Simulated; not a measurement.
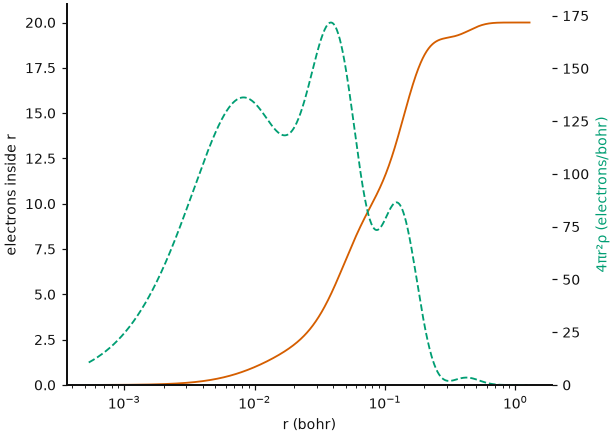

Pu⁷⁴⁺ (Z = 94, 20 electrons); electrons: [Ar] 3d1 5f1 (high spin). The calculation used the in-house radial solver at this level: scalar-relativistic Kohn-Sham, r2SCAN, spin-polarised, spherical densities, finite nucleus.

The plot shows the number of electrons inside radius r (solid) and the radial density 4πr²ρ (dashed).

Question: Read the plot.

Answer: The count levels off at 20 electrons. Half of them lie within 0.0794 bohr, 90 % within 0.194 bohr and 99 % within 0.523 bohr. The radial density has minima at 0.0169, 0.0865 and 0.309 bohr, where the count stands at 1.9, 10.5 and 19.2; these part the shells that the density resolves.

Run time: the run behind this took 0.17 s (wall time) on one thread (processor not recorded).
